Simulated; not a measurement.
# Geometry relaxation of CH3BGe

CH3BGe, computed with RKS wB97M-V/def2-SVP.

Figures and captions count atoms from 1; the log counts them from 0 in places.

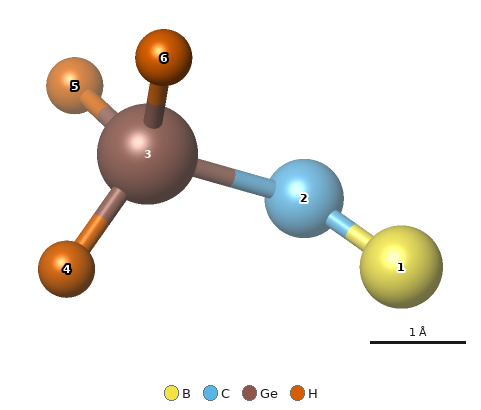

Fig. 1: The starting structure (ball-and-stick view, seen at an oblique angle; atoms are numbered from 1 in the order of the input). Sticks mark near contacts. Bond lengths as drawn: B–C 1.40 Å, C–Ge 1.93 Å and Ge–H 1.55 to 1.57 Å.

### Input file
```yaml
crystal:
  periodic: [false, false, false]
  atoms:
    - { symbol: B, position_ang: [0.600688, -2.055919, 1.114221] }
    - { symbol: C, position_ang: [0.96121, -1.030961, 0.225512] }
    - { symbol: Ge, position_ang: [-0.206712, 0.441502, -0.199778] }
    - { symbol: H, position_ang: [-1.538324, 0.032608, -0.880905] }
    - { symbol: H, position_ang: [0.658517, 1.215794, -1.251329] }
    - { symbol: H, position_ang: [-0.475379, 1.396986, 0.992278] }
basis:
  gaussian: { orbitals: def2-SVP }
hamiltonian:
  xc: { name: wB97M-V }
output:
  forces: true
relax:
  f_tol: 0.003
  max_steps: 120
```

Hardware: 1 thread of Arm Neoverse V2, 24 GiB of memory available, shared host.

Run as:
```bash
dft run input.yaml --threads 1 --pin off --max-ram 2560MiB --backend cpu --events-out ev --progress --plain --runs-dir out
```

### What the program printed
```
The last accepted step is kept in [file] (removed where the run ends without a failure and the disk answers)
Engine: dft, aarch64-unknown-linux-gnu
Functional definition: wB97M-V
  parameter omega = 0.3/bohr
  parameter cx = 0.15
  parameter cx01 = 1.007
  parameter cx10 = 0.259
  parameter css00 = 0.443
  parameter css04 = -1.437
  parameter css10 = -4.535
  parameter css20 = -3.390
  parameter css43 = 4.278
  parameter cos00 = 1.000
  parameter cos10 = 1.358
  parameter cos20 = 2.924
  parameter cos21 = -8.812
  parameter cos60 = -1.390
  parameter cos61 = 9.142
  parameter b = 6.0
  parameter c = 0.01
  gx(w, u) = 1 - cx + cx01*u + cx10*w
  gss(w, u) = css00 + css04*u^4 + css10*w + css20*w^2 + css43*w^4*u^3
  gos(w, u) = cos00 + cos10*w + (cos20 + cos21*u)*w^2 + (cos60 + cos61*u)*w^6
  exchange = spin_sum(e_x_unif_sr(omega)*gx(b97_w, b97_u_x)) + cx*exact_x_sr(omega) + exact_x_lr(omega)
  correlation = spin_sum(e_c_pw_mod_same_spin*gss(b97_w, b97_u_same))
      + integral(e_c_pw_mod_opposite_spin*gos(b97_w_opposite, b97_u_opposite)) + vv10(b, c)
838 factors; integrals over basis functions are off by at most 3.4e-4 eV
237 factors; integrals over basis functions are off by at most 8.6e-7 eV
mean field evaluation 1: about -58255.3607 eV, gradient 4.2e1 eV
mean field evaluation 2: about -58244.8072 eV, gradient 7.2e1 eV
mean field evaluation 4: about -58260.4433 eV, gradient 4.0e0 eV
mean field evaluation 8: about -58260.5474 eV, gradient 5.0e-1 eV
mean field evaluation 16: about -58260.5585 eV, gradient 3.7e-3 eV
mean field evaluation 32: about -58259.8249 eV, gradient 9.7e0 eV
mean field -58260.55852225 eV, -2141.0360352676 hartree, gradient 7.8e-6 eV, S^2 0.000000; 2 other end points of the search recorded, 0 dependent functions left out
the calculation of the forces begins
reference -58260.55856246 eV, -2141.0360367456 hartree; 23, 23 occupied and 52, 52 virtual orbitals, 838 factors
relax step   1: F+E_penalty+E_count = -58260.55852225 eV  Δ(F+E_penalty+E_count) = +0.000e0 eV  max|allowed force component| = 6.009e-1 eV/Å  Δτ_max = 0.0000 Å  (79 SCF iters, accepted)
these checks for a lower state are left out or cut short: starts, cluster_reference, orbital_swaps, neighbouring_geometries, increment
838 factors; integrals over basis functions are off by at most 3.1e-4 eV
237 factors; integrals over basis functions are off by at most 8.7e-7 eV
mean field -58260.60048582 eV, -2141.0375774006 hartree, gradient 2.1e-5 eV, S^2 0.000000; 0 other end points of the search recorded, 0 dependent functions left out
the calculation of the forces begins
reference -58260.60052609 eV, -2141.0375788802 hartree; 23, 23 occupied and 52, 52 virtual orbitals, 838 factors
relax step   2: F+E_penalty+E_count = -58260.60048582 eV  Δ(F+E_penalty+E_count) = -4.196e-2 eV  max|allowed force component| = 2.551e-1 eV/Å  Δτ_max = 0.0489 Å  (58 SCF iters, accepted)
these checks for a lower state are left out or cut short: starts, cluster_reference, orbital_swaps, neighbouring_geometries, increment
838 factors; integrals over basis functions are off by at most 3.0e-4 eV
237 factors; integrals over basis functions are off by at most 8.9e-7 eV
mean field -58260.61319324 eV, -2141.0380443894 hartree, gradient 2.1e-5 eV, S^2 0.000000; 0 other end points of the search recorded, 0 dependent functions left out
the calculation of the forces begins
reference -58260.61323361 eV, -2141.0380458730 hartree; 23, 23 occupied and 52, 52 virtual orbitals, 838 factors
relax step   3: F+E_penalty+E_count = -58260.61319324 eV  Δ(F+E_penalty+E_count) = -1.271e-2 eV  max|allowed force component| = 1.595e-1 eV/Å  Δτ_max = 0.0463 Å  (58 SCF iters, accepted)
these checks for a lower state are left out or cut short: starts, cluster_reference, orbital_swaps, neighbouring_geometries, increment
838 factors; integrals over basis functions are off by at most 3.3e-4 eV
237 factors; integrals over basis functions are off by at most 9.2e-7 eV
mean field -58260.61906953 eV, -2141.0382603392 hartree, gradient 1.5e-5 eV, S^2 0.000000; 0 other end points of the search recorded, 0 dependent functions left out
the calculation of the forces begins
reference -58260.61911000 eV, -2141.0382618266 hartree; 23, 23 occupied and 52, 52 virtual orbitals, 838 factors
relax step   4: F+E_penalty+E_count = -58260.61906953 eV  Δ(F+E_penalty+E_count) = -5.876e-3 eV  max|allowed force component| = 4.860e-1 eV/Å  Δτ_max = 0.0844 Å  (60 SCF iters, accepted)
these checks for a lower state are left out or cut short: starts, cluster_reference, orbital_swaps, neighbouring_geometries, increment
838 factors; integrals over basis functions are off by at most 3.2e-4 eV
237 factors; integrals over basis functions are off by at most 9.1e-7 eV
mean field -58260.62352855 eV, -2141.0384242053 hartree, gradient 1.6e-5 eV, S^2 0.000000; 0 other end points of the search recorded, 0 dependent functions left out
the calculation of the forces begins
reference -58260.62356900 eV, -2141.0384256916 hartree; 23, 23 occupied and 52, 52 virtual orbitals, 838 factors
relax step   5: F+E_penalty+E_count = -58260.62352855 eV  Δ(F+E_penalty+E_count) = -4.459e-3 eV  max|allowed force component| = 1.587e-1 eV/Å  Δτ_max = 0.0296 Å  (64 SCF iters, accepted)
these checks for a lower state are left out or cut short: starts, cluster_reference, orbital_swaps, neighbouring_geometries, increment
838 factors; integrals over basis functions are off by at most 3.1e-4 eV
237 factors; integrals over basis functions are off by at most 9.2e-7 eV
mean field evaluation 64: about -58260.6236 eV, gradient 3.6e-1 eV
mean field -58260.62415459 eV, -2141.0384472119 hartree, gradient 9.9e-6 eV, S^2 0.000000; 0 other end points of the search recorded, 0 dependent functions left out
the calculation of the forces begins
reference -58260.62419505 eV, -2141.0384486987 hartree; 23, 23 occupied and 52, 52 virtual orbitals, 838 factors
relax step   6: F+E_penalty+E_count = -58260.62415459 eV  Δ(F+E_penalty+E_count) = -6.260e-4 eV  max|allowed force component| = 6.632e-3 eV/Å  Δτ_max = 0.0075 Å  (53 SCF iters, accepted)
these checks for a lower state are left out or cut short: starts, cluster_reference, orbital_swaps, neighbouring_geometries, increment
838 factors; integrals over basis functions are off by at most 3.1e-4 eV
237 factors; integrals over basis functions are off by at most 9.2e-7 eV
mean field -58260.62415774 eV, -2141.0384473276 hartree, gradient 2.1e-5 eV, S^2 0.000000; 0 other end points of the search recorded, 0 dependent functions left out
the calculation of the forces begins
reference -58260.62419820 eV, -2141.0384488144 hartree; 23, 23 occupied and 52, 52 virtual orbitals, 838 factors
relax step   7: F+E_penalty+E_count = -58260.62415774 eV  Δ(F+E_penalty+E_count) = -3.149e-6 eV  max|allowed force component| = 1.823e-3 eV/Å  Δτ_max = 0.0008 Å  (47 SCF iters, accepted)
838 factors; integrals over basis functions are off by at most 3.1e-4 eV
237 factors; integrals over basis functions are off by at most 9.2e-7 eV
mean field evaluation 96: about -58260.6242 eV, gradient 9.7e-4 eV
```

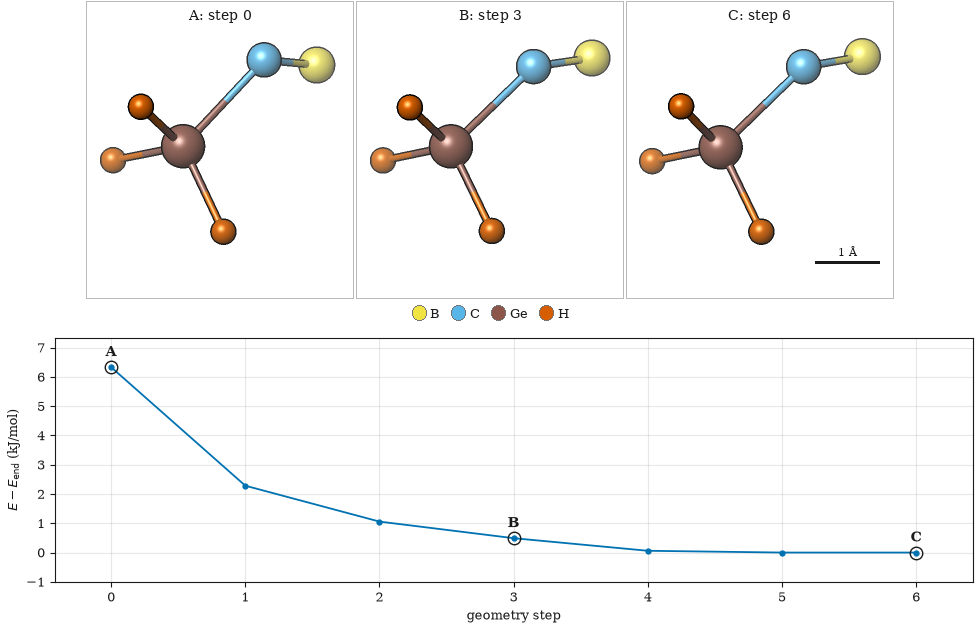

Fig. 2: Frames of the relaxation (ball-and-stick view, seen at a tilt) above the curves, on which the letters mark them (the first geometry is step 0 here and step 1 in the log).

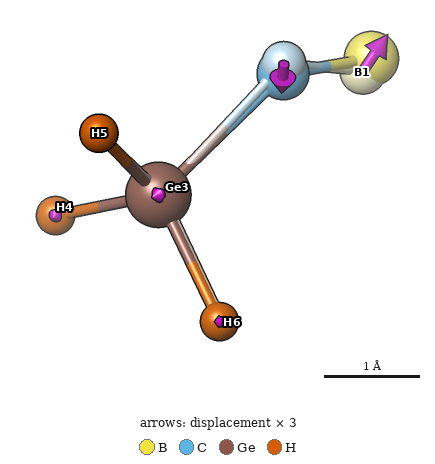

Fig. 3: Start (faint) and end (solid) with the displacements as pink arrows, magnified 3 times (ball-and-stick view, seen at a tilt). The two geometries are laid on each other by the best rigid fit. After 6 geometry steps the energy has fallen by 6.33 kJ/mol. Largest force component: 0.6 eV/Å at the start, 0.0018 eV/Å at the end. The atom that moves furthest after the best rigid fit is B1 (0.16 Å). By element the largest moves are B 0.16 Å, C 0.15 Å, Ge 0.05 Å, H 0.04 Å. Distances before and after: Ge3–H5 1.566 → 1.536 Å, Ge3–H4 1.551 → 1.532 Å, B1–C2 1.404 → 1.386 Å, C2–Ge3 1.927 → 1.921 Å. Among the angles that change: B1–C2–Ge3 122.8° → 139.3°, C2–Ge3–H5 101.0° → 104.1°, C2–Ge3–H4 114.6° → 111.5°. (Atoms are counted from 1 in the order of the input.)

```
mean field -58260.62415774 eV, -2141.0384473276 hartree, gradient 2.1e-5 eV, S^2 0.000000; 3 other end points of the search recorded, 0 dependent functions left out
the calculation of the forces begins
reference -58260.62419820 eV, -2141.0384488144 hartree; 23, 23 occupied and 52, 52 virtual orbitals, 838 factors
Total energy: -58260.62419820 eV, -2141.0384488144 hartree
Atom 0 at     0.732969    -2.145979     1.118926 Å, force     0.000335     0.001265    -0.000046 eV/Å
Atom 1 at     0.828913    -1.040519     0.288117 Å, force     0.000049    -0.001823     0.000317 eV/Å
Atom 2 at    -0.214206     0.487385    -0.227509 Å, force    -0.000613    -0.000244     0.000417 eV/Å
Atom 3 at    -1.531442     0.071384    -0.889115 Å, force    -0.000239     0.000159    -0.000835 eV/Å
Atom 4 at     0.667748     1.215086    -1.253368 Å, force    -0.000040     0.000583    -0.000056 eV/Å
Atom 5 at    -0.483981     1.412653     0.962947 Å, force     0.000508     0.000060     0.000203 eV/Å
Dipole moment:     0.112636    -0.036703    -0.036345 e Å
```

### Trajectory as extended XYZ (Å, eV, eV/Å), 7 frames, from step=1 to step=7
```
6
Properties=species:S:1:pos:R:3:forces:R:3 step=1 energy=-58260.55852
B     0.6007   -2.0559    1.1142    0.2841   0.3074  -0.3518
C     0.9612   -1.0310    0.2255   -0.4154  -0.4911   0.5351
Ge   -0.2067    0.4415   -0.1998    0.0899   0.6009  -0.4400
H    -1.5383    0.0326   -0.8809    0.2759   0.0026   0.1936
H     0.6585    1.2158   -1.2513   -0.2809  -0.1480   0.2588
H    -0.4754    1.3970    0.9923    0.0465  -0.2719  -0.1958
6
Properties=species:S:1:pos:R:3:forces:R:3 step=2 energy=-58260.60049
B     0.5990   -2.0700    1.1285    0.1884   0.1464  -0.1977
C     0.9255   -1.0408    0.2447   -0.2436  -0.1869   0.2551
Ge   -0.1863    0.4675   -0.2267    0.0441   0.1206  -0.1091
H    -1.5087    0.0200   -0.8630    0.0402   0.0063   0.0042
H     0.6361    1.2559   -1.2681   -0.0530  -0.0654   0.0813
H    -0.4656    1.3674    0.9846    0.0239  -0.0211  -0.0337
6
Properties=species:S:1:pos:R:3:forces:R:3 step=3 energy=-58260.61319
B     0.6361   -2.0978    1.1300    0.0936   0.0161  -0.0591
C     0.8917   -1.0430    0.2626   -0.1595   0.0430   0.0525
Ge   -0.1923    0.4801   -0.2329    0.0522  -0.1084   0.0468
H    -1.5075    0.0294   -0.8720   -0.0304   0.0093  -0.0166
H     0.6346    1.2543   -1.2645    0.0573   0.0099  -0.0395
H    -0.4626    1.3770    0.9769   -0.0132   0.0301   0.0159
6
Properties=species:S:1:pos:R:3:forces:R:3 step=4 energy=-58260.61907
B     0.7081   -2.1417    1.1262    0.0463   0.2828  -0.2220
C     0.8347   -1.0364    0.2850    0.1361  -0.4860   0.2666
Ge   -0.1987    0.4815   -0.2312   -0.2574   0.2284  -0.0196
H    -1.5206    0.0590   -0.8833    0.0158   0.0101  -0.0044
H     0.6525    1.2370   -1.2613    0.0498  -0.0345  -0.0024
H    -0.4759    1.4006    0.9646    0.0095  -0.0008  -0.0182
6
Properties=species:S:1:pos:R:3:forces:R:3 step=5 energy=-58260.62353
B     0.7286   -2.1407    1.1155   -0.0063  -0.1587   0.1160
C     0.8322   -1.0399    0.2875    0.0169   0.1252  -0.0967
Ge   -0.2124    0.4850   -0.2261   -0.0215   0.0524  -0.0277
H    -1.5317    0.0702   -0.8865    0.0162  -0.0023   0.0015
H     0.6692    1.2137   -1.2539   -0.0179  -0.0056   0.0162
H    -0.4859    1.4119    0.9635    0.0126  -0.0110  -0.0092
6
Properties=species:S:1:pos:R:3:forces:R:3 step=6 energy=-58260.62415
B     0.7325   -2.1464    1.1185    0.0005   0.0011   0.0001
C     0.8292   -1.0403    0.2887    0.0011  -0.0034   0.0002
Ge   -0.2142    0.4872   -0.2273   -0.0010   0.0066  -0.0038
H    -1.5313    0.0709   -0.8893    0.0016   0.0007   0.0016
H     0.6673    1.2155   -1.2535   -0.0017  -0.0029   0.0030
H    -0.4836    1.4131    0.9629   -0.0006  -0.0022  -0.0012
6
Properties=species:S:1:pos:R:3:forces:R:3 step=7 energy=-58260.62416
B     0.7330   -2.1460    1.1189    0.0003   0.0013   0.0000
C     0.8289   -1.0405    0.2881    0.0000  -0.0018   0.0003
Ge   -0.2142    0.4874   -0.2275   -0.0006  -0.0002   0.0004
H    -1.5314    0.0714   -0.8891   -0.0002   0.0002  -0.0008
H     0.6677    1.2151   -1.2534    0.0000   0.0006  -0.0001
H    -0.4840    1.4127    0.9629    0.0005   0.0001   0.0002
```

### Key numbers

```tsv
quantity	value
outcome	converged
total energy	−58260.6242 eV
mean-field energy	−58260.6242 eV
largest force (length of the vector) at the end	0.002 eV/Å
wall time	84 s
peak memory	0.21 GiB
```
